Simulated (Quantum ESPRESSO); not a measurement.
# Band structure of Zr₂CO₂

A single layer of Zr₂CO₂ with a hexagonal cell, 4.6 Å from its lowest to its highest nuclei; a = 3.307 Å in the plane. These bands were computed with PBE in Quantum ESPRESSO (a plane-wave cutoff of 1007 eV). Dots are the computed points. Zero is the top of the valence band.

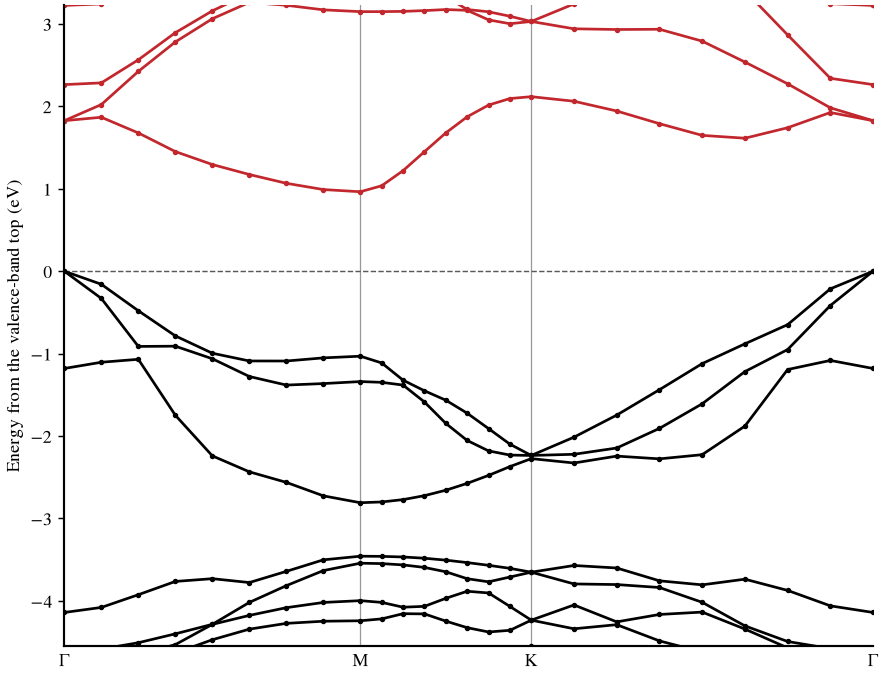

Along this path the valence-band top lies at Γ and the conduction-band bottom at M. The gap between them is 0.96 eV and indirect; the smallest vertical gap is 1.83 eV, at Γ. The top valence bands (3 of them) reach down to −2.8 eV. PBE as a rule gives too small a gap, so the measured one is probably larger.

Measured cost of this study's runs, whether or not they are used above (Quantum ESPRESSO's pw.x, PBE, Zr2CO2, 5 atoms, cutoff 74 Ry), all on 8 MPI ranks of Arm Neoverse V1, shared host:

| run | k-mesh | wall time |
| --- | --- | --- |
| SCF | 12×12×1 | 35 s |
| bands at fixed density | – | 9.6 s |

Each time is that of one step. Some steps read the files of earlier runs, which need not all be listed here.

[This study's Quantum ESPRESSO runs used version 7.5.]
